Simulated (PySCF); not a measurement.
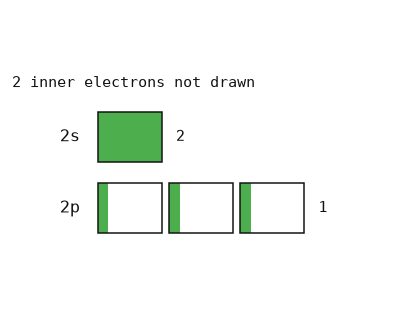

Figure 1. The outer shells of the nominal configuration: a box for each of the 2l + 1 orbitals, shaded by the share of the shell that is filled, with the electron count at the right.

# Atomic calculation for F⁴⁺

- system: F⁴⁺, configuration 1s2 2s2 2p1, multiplicity 2.
- method: unrestricted r2SCAN, even-tempered 17s11p6d5f, non-relativistic, point nucleus (PySCF)

### Input file
```python
from pyscf import gto, scf, dft, mp, cc
mol = gto.M(atom="F 0 0 0", charge=4, spin=1, symmetry="D2h",
            basis=gto.etbs([(0, 17, 0.12, 2.5), (1, 11, 0.16, 2.5), (2, 6, 1.6, 2.7), (3, 5, 2.3, 2.7)]))
mf = dft.UKS(mol, xc="R2SCAN")
mf.irrep_nelec = {'Ag': (2, 2), 'B2u': (1, 0)}
mf.kernel()
```

The script is an equivalent of what the driver set up; the driver started from orbitals of its own, so the log can be shorter than this script's would be, and it computed the properties (radii, ⟨L²⟩, response) afterwards. It held the occupations shell by shell, which the script's counts by irreducible representation don't always enforce.

Hardware: 1 CPU thread, shared host.

The run was one of a batch that the task file lists, launched with:
```bash
OMP_NUM_THREADS=1 python <driver script> TASK.json OUT
```

### Log (extracts)
```
damping factor = 0
level_shift factor = 0
DIIS = <class 'pyscf.scf.diis.CDIIS'>
diis_start_cycle = 1
diis_space = 10
diis_damp = 0
SCF conv_tol = 1e-09
SCF conv_tol_grad = None
number electrons alpha = 3  beta = 2
XC functionals = R2SCAN
    J. W. Furness, A. D. Kaplan, J. Ning, J. P. Perdew, and J. Sun.,  J. Phys. Chem. Lett. 11, 8208-8215 (2020)
    J. W. Furness, A. D. Kaplan, J. Ning, J. P. Perdew, and J. Sun.,  J. Phys. Chem. Lett. 11, 9248-9248 (2020)
    J. W. Furness, A. D. Kaplan, J. Ning, J. P. Perdew, and J. Sun.,  J. Phys. Chem. Lett. 11, 8208-8215 (2020)
    J. W. Furness, A. D. Kaplan, J. Ning, J. P. Perdew, and J. Sun.,  J. Phys. Chem. Lett. 11, 9248-9248 (2020)
cycle= 1 E= -92.2437210562617  delta_E= -0.00455  |g|= 0.0155  |ddm|= 0.0311
cycle= 2 E= -92.2437546200466  delta_E= -3.36e-05  |g|= 0.00153  |ddm|= 0.00283
cycle= 3 E= -92.2437550154807  delta_E= -3.95e-07  |g|= 4.27e-05  |ddm|= 0.000343
cycle= 4 E= -92.2437550156974  delta_E= -2.17e-10  |g|= 2.99e-06  |ddm|= 8.48e-06
converged SCF energy = -92.2437550156974  <S^2> = 0.75140487  2S+1 = 2.0014044
```

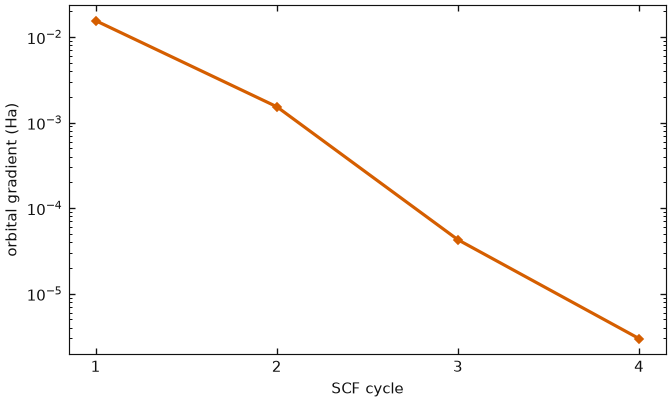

Figure 2. Convergence: orbital gradient against the SCF cycle. The residual falls at every step. It goes from 0.015 to 3.0×10⁻⁶ in 4 steps.

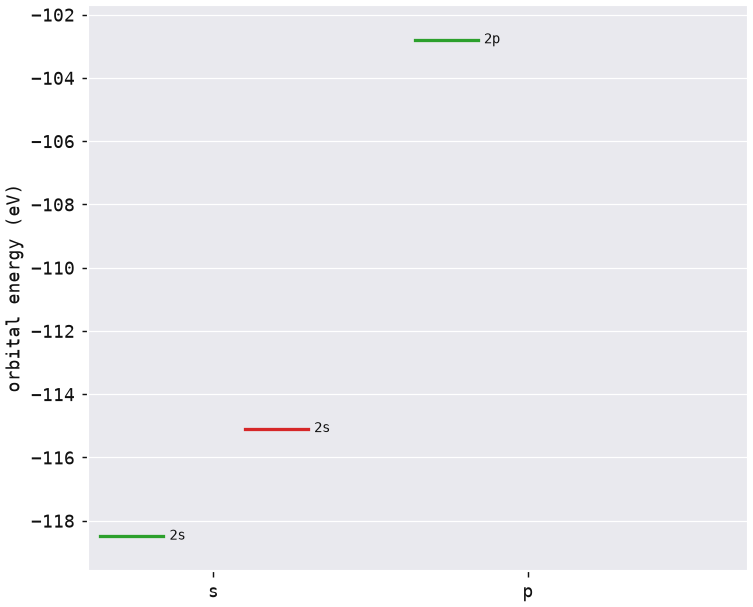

Figure 3. Orbital energies of the mean field, from the top down to −118.5 eV, by angular momentum, α spin at the left of each column and β at the right; ×n counts the orbitals under one label. The highest filled orbital is 2p α at −102.8 eV, the lowest empty one p α at −98.8 eV.

### Key numbers

```
      quantity                    value
       outcome                converged
  total energy       −92.243755 hartree
kinetic energy        92.117744 hartree
          ⟨S²⟩                    0.751
          ⟨L²⟩                     2.00
SCF iterations                        4
      CPU time  2.4 s (integrals apart)
```
